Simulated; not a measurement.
# States layer by layer in H/Al(100)

The density of states of H/Al(100), projected onto the atoms of each layer (PBE, 6 × 6 k-points in the plane). Symbols along the top name the layers, the dashed line is the Fermi level. The brightest or darkest 1 % of values share one colour.

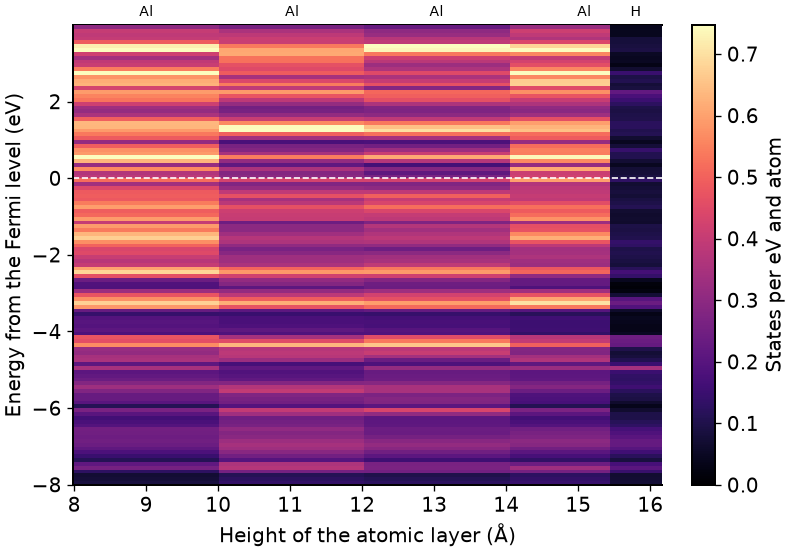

Within 1 eV of the Fermi level the Al layers at 9.0 and 15.1 Å have the most states, 0.50 per eV and atom, and the H layer at 15.8 Å the fewest, 0.08. There is one H atom to 16.4 Å² of surface. H sits on the upper face alone, in hollows; whether it would rather sit elsewhere isn't told here. The lower face is bare.

Unless a measurement is named, the values are calculated.

The run (relaxation of atoms and DOS, PBE, Al8H, 18 atoms, k-mesh 6×6×1, cutoff 420 eV) took 51 s on 2 threads of Arm Neoverse V1, shared host.
